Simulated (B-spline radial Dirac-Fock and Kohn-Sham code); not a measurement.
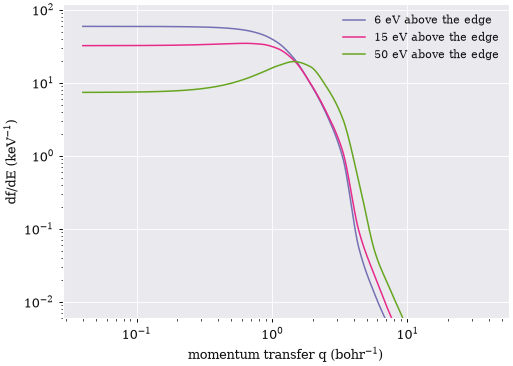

**Figure.** The generalised oscillator strength of one subshell against momentum transfer, at the energies in the key. It refers to atomic Md, P2 (6p1/2) edge at 42.0 eV (a computed orbital energy). Computed with a B-spline radial code: first Born approximation, a Dirac–Hartree–Slater potential with a Latter tail, continuum alone (no white lines).

At 50 eV above the edge the optical limit (small q) is 7.36 keV⁻¹; the strength rises to 19.5 keV⁻¹ at q ≈ 1.5 bohr⁻¹ and has dropped to half near q ≈ 2.4 bohr⁻¹. At 6 eV above the edge the optical limit is 59.0 keV⁻¹.
